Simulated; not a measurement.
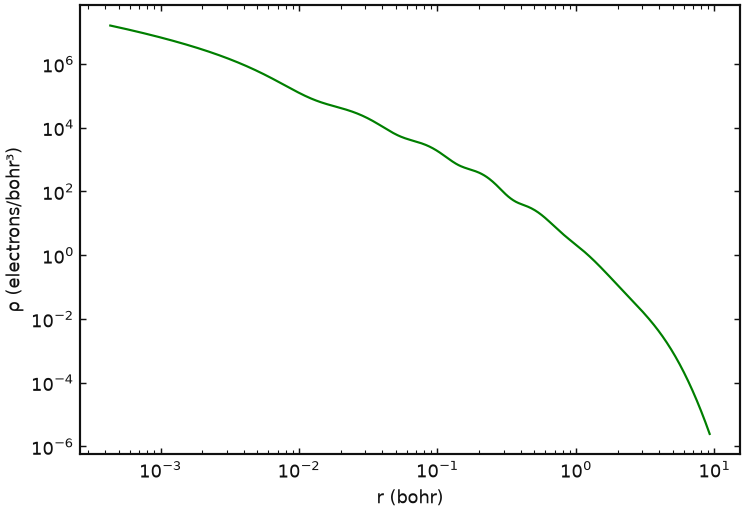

Atomic livermorium (Lv); electrons: [Rn] 5f14 6d10 7s2 7p4 (high spin). Theory: scalar-relativistic Kohn-Sham, exchange-only r2SCAN, spin-polarised, spherical densities, finite nucleus (computed with the in-house radial solver).

The plot shows the electron density ρ(r) on a logarithmic scale.

What does the plot show?

Answer. The density falls from 1.6×10⁷ electrons/bohr³ at the inner end (r = 0.00043 bohr) to 0.001 at r = 4.94 bohr, a common measure of the size of an atom or ion. The highest occupied orbital, 7p down (⟨r⟩ = 3.19 bohr, −3.27 eV), is also the most diffuse and sets the fall-off far out: over the last part drawn ln ρ falls by 1.4 per bohr, against 2√(−2ε) = 0.98 for the pure exponential. The steps in the slope mark the shells; the radial density has its minima at 0.011, 0.052, 0.15 and 0.38 bohr.

The run behind this took 0.42 s of wall time on one thread (processor not recorded).
